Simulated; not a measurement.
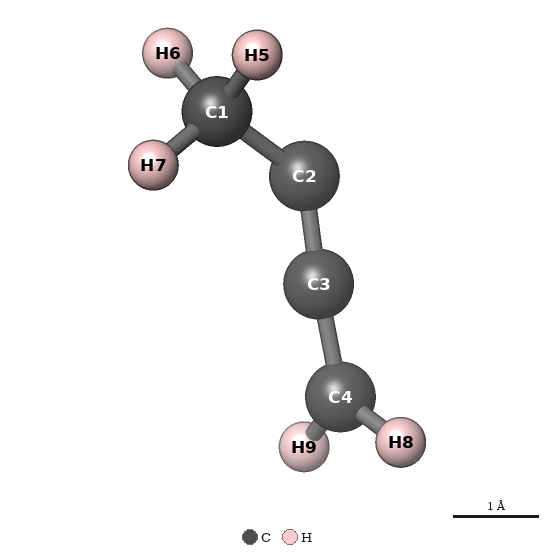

Orthographic view. Atoms fade into the background with distance from the viewer. Charge −1, singlet. Computed geometry: PBE-D4/def2-SVPD optimisation. No frequency run is at hand to confirm it as a minimum.

Give the geometry as a Z-matrix, atoms in numerical order, with these reference atoms: 2 to 1; 3 to 2, 1; 4 to 3, 1, 2; 5 to 1, 2, 3; 6 to 1, 5, 2; 7 to 1, 6, 5; 8 to 4, 3, 1; 9 to 4, 8, 3.

```
C  
C    1   1.499
C    2   1.288   1   128.8
C    3   1.364   1   156.6   2   179.9
H    1   1.116   2   111.3   3   119.1
H    1   1.115   5   104.7   2  -120.8
H    1   1.127   6   106.6   5   112.7
H    4   1.106   3   121.9   1   -91.7
H    4   1.105   8   116.0   3   175.5
```

The run behind this (9 atoms in its input) took 13 s on 2 threads of AMD EPYC 9B45. The host was shared, and the program was a development build.
